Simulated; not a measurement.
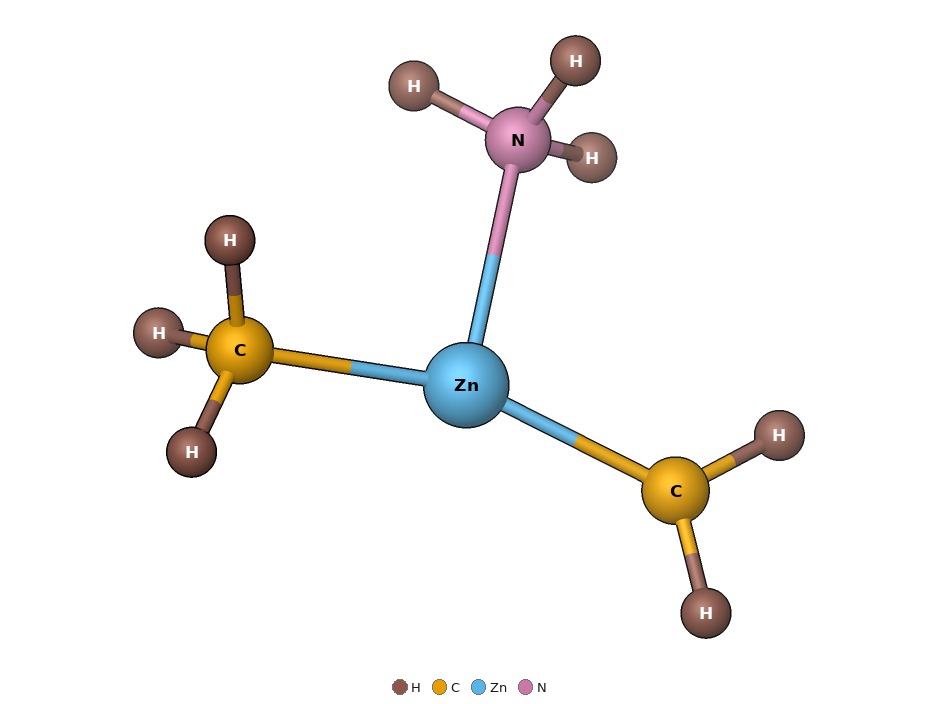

The picture shows a molecular structure as a ball-and-stick model. Every bond is drawn as one stick, whatever its order.

State: neutral, doublet. Computed geometry: PBE0-D4/def2-TZVP optimisation.

Description:

It has 12 atoms: 2 carbon, 8 hydrogen, 1 nitrogen and 1 zinc (C2H8NZn). The point group is C1. It is an open-shell species. Coordination: 1 C trigonal planar; 1 Zn T-shaped; 1 C tetrahedral; 1 N tetrahedral.

More results for the same structure follow; atom numbers are the same in all pictures, views and colours differ.

Vibrations

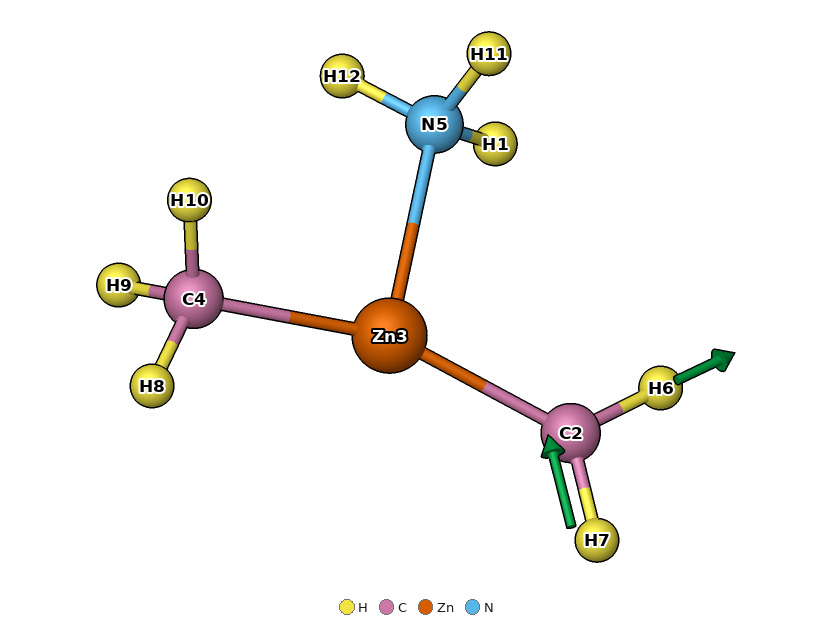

The arrows show one normal mode. Harmonic vibrations computed with UKS PBE0-D4/def2-TZVP at a stationary point of the same level.

**What kind of motion is it?**

Mostly out-of-phase stretching of 2 C–H bonds.

**At what wavenumber does it lie?**

3169 cm⁻¹; it is mode 27 of 30 counted from the lowest.

Electronic properties

Method: UKS PBE-D4/def2-TZVPP.

Predict the main results.

- ⟨S²⟩ of the determinant: 0.754
- dispersion correction: −17.9 kJ/mol

Charges

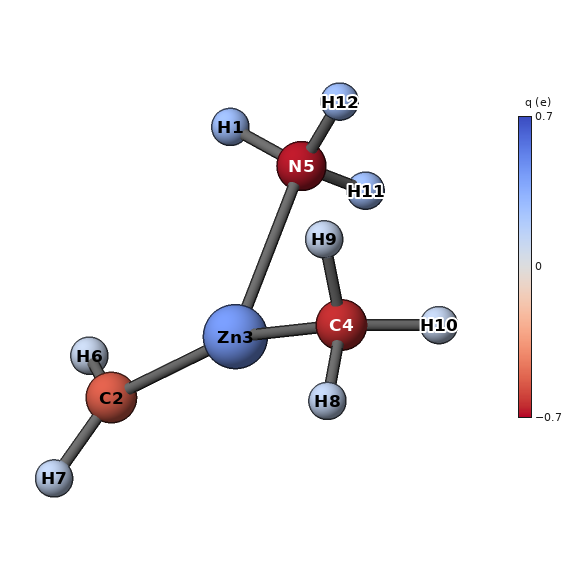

Atoms are coloured by their Mulliken charges. Properties computed with UKS PBE0-D4/def2-TZVP.

Give the Mulliken charges atom by atom.

| atom | value (e) |
| --- | --- |
| H1 | 0.27 |
| C2 | −0.52 |
| Zn3 | 0.44 |
| C4 | −0.64 |
| N5 | −0.67 |
| H6 | 0.10 |
| H7 | 0.13 |
| H8 | 0.13 |
| H9 | 0.11 |
| H10 | 0.12 |
| H11 | 0.26 |
| H12 | 0.27 |

Mulliken values depend strongly on the basis set and can even reverse the polarity of a bond.

Wall times with 12 atoms in the input: PBE-D4/def2-TZVPP, 4.2 s on 4 threads; PBE0-D4/def2-TZVP vibrational analysis, 1.8 min on one NVIDIA H100 GPU, with 4 threads; PBE0-D4/def2-TZVP, 1.8 min on one NVIDIA H100 GPU, with 4 threads. They ran on 4 threads of AMD EPYC 7R13, plus one NVIDIA H100 GPU for 2 of the runs. This isn't a like-for-like benchmark. The hosts and some GPUs were shared, and the program was a development build.
